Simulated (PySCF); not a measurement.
**B3LYP/cc-pVTZ run of SiH4 (silane)**

What is the vertical singlet–triplet gap of SiH4 (silane) at B3LYP/cc-pVTZ? Input form: a Python script.

Program for the calculation: PySCF 2.14.0.

7 further runs of the same task are left out: 7 set aside as unsound or not needed. Runs told in other sessions of the task aren't counted.

### 1 The structure to begin with

SiH4: 5 atoms, total charge 0, spin state singlet. As SMILES, `[SiH4]`. The coordinates come from a PBE0-D4/def2-TZVP relaxation.

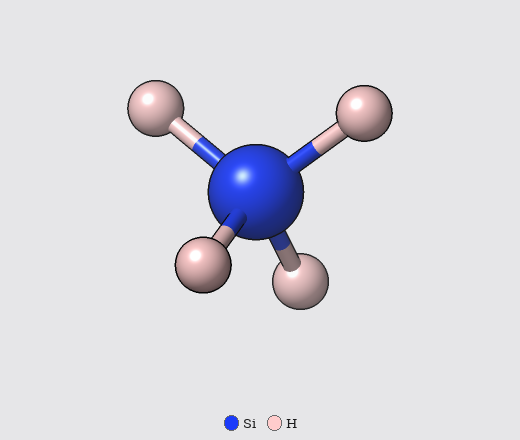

Viewed from a chosen angle; silicon blue, hydrogen pink.

### 2 The energy at B3LYP/cc-pVTZ

Input file geometry.xyz:

```xyz
5

Si     0.000000     0.000000    -0.000100
H      0.967600    -0.688400     0.890900
H     -1.331000     0.044900     0.656000
H     -0.105100    -0.740300    -1.282600
H      0.468500     1.383800    -0.264200
```

Input file calc.py:

```python
# [SiH4]
from pyscf import gto, dft

system = gto.M(
    atom='geometry.xyz',
    basis='cc-pvtz',
    spin=0,
    max_memory=1860,
    charge=0,
    verbose=3,
)

myscf = dft.RKS(system, xc='b3lyp')
myscf.grids.level = 5
myscf.conv_tol = 1e-10
myscf.kernel()
if not myscf.converged:
    myscf = myscf.newton().run(myscf.mo_coeff, myscf.mo_occ)

e_final = myscf.e_tot
print(f'total energy: {e_final:.8f} hartree')
```

On the command line:

```console
OMP_NUM_THREADS=1 python calc.py
```

The log of the run:

```text
converged SCF energy = -291.918334129963
total energy: -291.91833413 hartree
```

Wall time 11 s (1 thread of Arm Neoverse N1, shared host); peak memory 0.42 GiB.

### 3 The triplet, same level

Input file input.py:

```python
from pyscf import gto, dft

mol = gto.M(
    atom=[
    ('Si', (-0.000000, 0.000000, -0.000100)),
    ('H', (0.967600, -0.688400, 0.890900)),
    ('H', (-1.331000, 0.044900, 0.656000)),
    ('H', (-0.105100, -0.740300, -1.282600)),
    ('H', (0.468500, 1.383800, -0.264200)),
],
    spin=2,
    basis='cc-pvtz',
    max_memory=1860,
    charge=0,
    verbose=3,
)

calc0 = dft.UKS(mol, xc='b3lyp')
calc0.conv_tol = 1e-10
calc0.grids.level = 5
calc0.kernel()
if not calc0.converged:
    calc0 = calc0.newton().run(calc0.mo_coeff, calc0.mo_occ)

e_tot = calc0.e_tot
print('Final energy', e_tot)
```

On the command line:

```console
OMP_NUM_THREADS=1 python input.py
```

The log of the run:

```text
WARN: HOMO 0.00528577093955127 >= LUMO -0.372192255385153

WARN: HOMO -0.0560774338340897 >= LUMO -0.337168619508955

WARN: HOMO -0.0538506768902423 >= LUMO -0.3239068206639

WARN: HOMO -0.0516872019042642 >= LUMO -0.314009678609886

WARN: HOMO -0.0537979986735966 >= LUMO -0.308065868274889

WARN: HOMO -0.0532888508900289 >= LUMO -0.306408635567628

WARN: HOMO -0.0528553847439293 >= LUMO -0.305727633410734

WARN: HOMO -0.0530344216234226 >= LUMO -0.305852705547163

WARN: HOMO -0.0528289280222678 >= LUMO -0.305465951549411

WARN: HOMO -0.0527512934891368 >= LUMO -0.305238094914287

WARN: HOMO -0.0527428333073221 >= LUMO -0.305171125426691

WARN: HOMO -0.0527478058587203 >= LUMO -0.305209769747651

WARN: HOMO -0.0527252164136565 >= LUMO -0.305202571572641

WARN: HOMO -0.0525107916498131 >= LUMO -0.305097826728338

WARN: HOMO -0.0525457426810387 >= LUMO -0.305034584227228

WARN: HOMO -0.052449880195363 >= LUMO -0.305064992777726

WARN: HOMO -0.0528249576222493 >= LUMO -0.305026925116261

WARN: HOMO -0.0527940957081405 >= LUMO -0.305066355226509

WARN: HOMO -0.0528667904898406 >= LUMO -0.304897468857811

WARN: HOMO -0.0533610590110198 >= LUMO -0.304577644113067

WARN: HOMO -0.0531873044253333 >= LUMO -0.304711295815675

WARN: HOMO -0.0528060104102792 >= LUMO -0.304989446008764

WARN: HOMO -0.0524507146393525 >= LUMO -0.305185170264414

WARN: HOMO -0.0529611949610169 >= LUMO -0.304918035274344

WARN: HOMO -0.0526178260420007 >= LUMO -0.305096917615357

WARN: HOMO -0.0524165121498301 >= LUMO -0.305182454058725

WARN: HOMO -0.0523633490250175 >= LUMO -0.305234988308653

WARN: HOMO -0.0523781129926038 >= LUMO -0.305211197962199

WARN: HOMO -0.0523986613296286 >= LUMO -0.305198932315108

WARN: HOMO -0.0523228715534243 >= LUMO -0.30523748466578

WARN: HOMO -0.0523781072803144 >= LUMO -0.30522605969442

WARN: HOMO -0.0523220588127105 >= LUMO -0.305275010346075

WARN: HOMO -0.0521849130314136 >= LUMO -0.305435359180367

WARN: HOMO -0.0521976587281756 >= LUMO -0.305359899665526

WARN: HOMO -0.0522019827820541 >= LUMO -0.305352804863354

WARN: HOMO -0.0522660205306691 >= LUMO -0.305367415412428

WARN: HOMO -0.0522695892771834 >= LUMO -0.305354479979048

WARN: HOMO -0.0522238638170531 >= LUMO -0.305351041120661

WARN: HOMO -0.052243752103073 >= LUMO -0.305352579798895

WARN: HOMO -0.0522415070720088 >= LUMO -0.305354114815651

WARN: HOMO -0.0522394623637243 >= LUMO -0.305352504656091

WARN: HOMO -0.0522393352961004 >= LUMO -0.305354212442276

WARN: HOMO -0.0522381841545583 >= LUMO -0.305353784591088

WARN: HOMO -0.0522380538582272 >= LUMO -0.30535463511619

WARN: HOMO -0.0522376767290744 >= LUMO -0.305354836489983

WARN: HOMO -0.0522377831265315 >= LUMO -0.305355198453649

WARN: HOMO -0.0522378731764332 >= LUMO -0.305355424532992

WARN: HOMO -0.0522378346494037 >= LUMO -0.30535540699413

converged SCF energy = -291.597294274973  <S^2> = 2.010288  2S+1 = 3.0068508
Final energy -291.597294274973
```

Run time: 83 s. Hardware: 1 thread of Arm Neoverse N1, shared host; peak memory 0.44 GiB.

### 4 Summary of results

At B3LYP/cc-pVTZ:

| quantity | value |
| --- | --- |
| singlet: total energy | -291.91833 Eh |
| singlet: dipole moment | 0.00 D |
| singlet: HOMO energy | -9.66 eV |
| singlet: LUMO energy | 0.94 eV |
| singlet: HOMO–LUMO gap | 10.61 eV |
| triplet: total energy | -291.59729 Eh |
| triplet: dipole moment | 1.49 D |
| triplet: HOMO energy (highest over α and β) | -1.42 eV |
| triplet: ⟨S²⟩ | 2.010 |
| vertical energy of the triplet above the singlet | 8.736 eV |

In words: At this shape the triplet lies 8.74 eV (201 kcal/mol) above the singlet.
